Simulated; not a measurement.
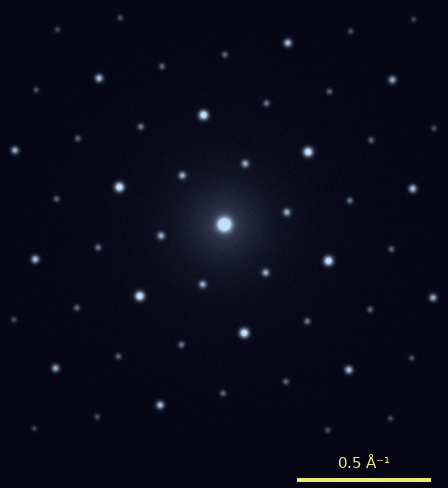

The pattern is a kinematic simulation for 200 kV electrons (no multiple scattering; isotropic B = 0.3 Å²).

Phase: AcSe2, space group P-3m1 (No. 164), a = 4.79 Å, c = 5.91 Å (hexagonal axes). Structure: coordinates from a relaxation at fixed volume with DFT PBE, scalar-relativistic, plane waves, PAW; the starting structure was generated, so it need not be a known form of this composition.

```
Ac Se
1.0
     4.79478    0.00000    0.00000
    -2.39739    4.15240    0.00000
     0.00000    0.00000    5.91286
Ac Se
1 2
Cartesian
  0.0000 0.0000 0.0000
  0.0000 2.7683 1.4512
  2.3974 1.3841 4.4617
```

**Determine the zone axis from the geometry of the pattern.**

The spots form a hexagonal net with both shortest vectors at d = 4.15 Å, 60.0° apart. They index as 1 -1 0 and 1 0 0, so the zone axis is [001].

Cost: a run of the PBE fixed-volume relaxation behind this (3 atoms in its input) needed 34 s on 2 threads of Arm Neoverse V2, with a peak memory of 0.75 GiB. The host was shared, so the time is rough. The program was a development build.
